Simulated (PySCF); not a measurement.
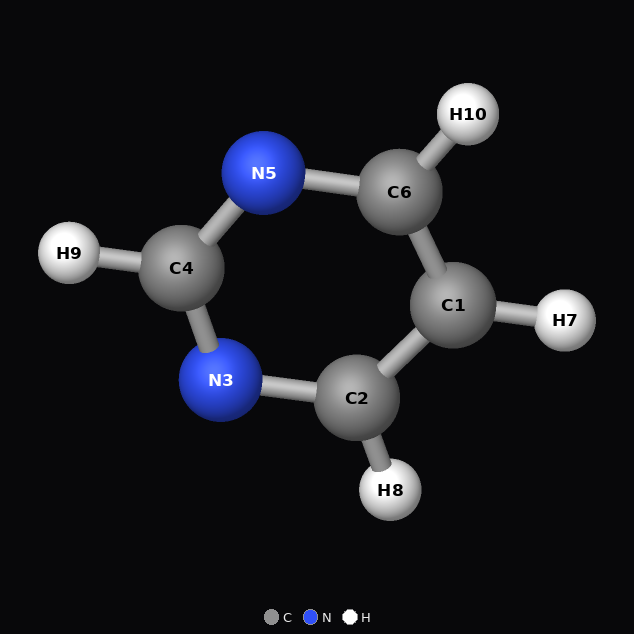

Numbered structure. The geometry was computed by an optimisation with PBE0-D3(BJ)/def2-SVP. No frequency run is at hand to confirm it as a minimum.

Question: Describe the coordination of atom 1.

Answer: C1 has 3 neighbours (C2 at 1.39, C6 at 1.39, H7 at 1.09 Å); the arrangement is trigonal planar.

Question: Describe the coordination of atom 2.

Answer: C2 has 3 neighbours (C1 at 1.39, N3 at 1.33, H8 at 1.10 Å); the arrangement is trigonal planar.

Question: How are the neighbours of atom 3 arranged?

Answer: N3 has 2 neighbours (C2 at 1.33, C4 at 1.33 Å); the arrangement is bent.

Question: Describe the coordination of atom 4.

Answer: C4 has 3 neighbours (N3 at 1.33, N5 at 1.33, H9 at 1.10 Å); the arrangement is trigonal planar.

Question: What is the dihedral angle N3–C4–N5–C6?

Answer: 0° in size, that is syn (eclipsed).

The PBE0-D3(BJ)/def2-SVP geometry optimisation behind this (10 atoms in its input) needed 50 s of wall time on one thread of Arm Neoverse N1, with a peak memory of 0.42 GiB. The host was shared with other jobs.
